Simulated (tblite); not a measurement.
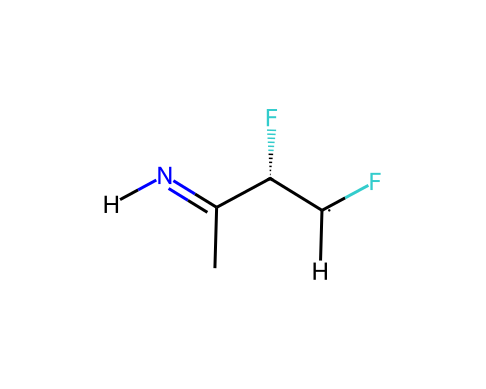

Figure made from data computed with tblite.

Charge 0, doublet.

Q: Give its SMILES.

A: [H]/N=C(\C)[C@H](F)[CH]F

Q: What is the molecular formula?

A: C4H6F2N.

Q: An optimisation with GFN2-xTB gave a structure of which point group?

A: C1.

The GFN2-xTB harmonic vibrations run behind this (13 atoms in its input) needed 0.48 s on one thread of Arm Neoverse N1, with a peak memory of 0.18 GiB. The host was shared with other jobs, which can slow a run.
